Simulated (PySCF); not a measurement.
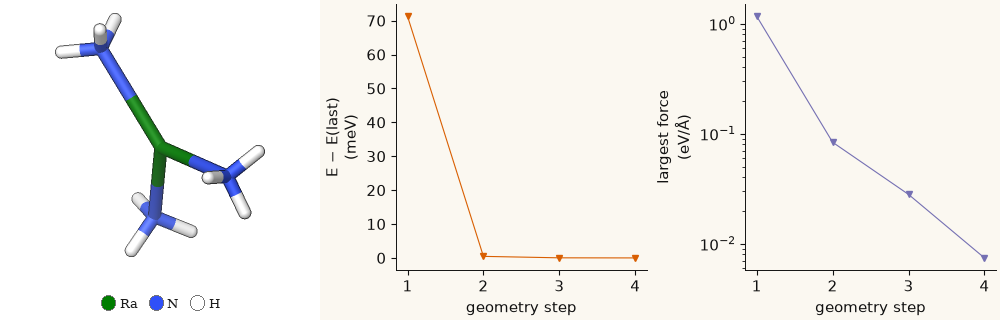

Beside the plot: the molecule at the start.

History of a geometry optimisation.

- system: H₉N₃Ra (charge +2)
- method: PySCF, RKS B3LYP, Ra CRENBL with ECP78, N def2-SVP, H def2-SVP; non-relativistic Hamiltonian with scalar-relativistic core potentials; density fitting

How did it end, and what did it gain?

Answer. The optimisation met its thresholds at geometry 4, counting the start as the first. The energy fell by about 71 meV from the first step to the last. The largest force goes from about 1.2 eV/Å at the start to 7 × 10⁻³ eV/Å at the end.

Time and hardware: the PySCF run behind this (13 atoms in its input) needed 19 s of wall time on 2 threads of Arm Neoverse V1. The host was shared with other jobs.
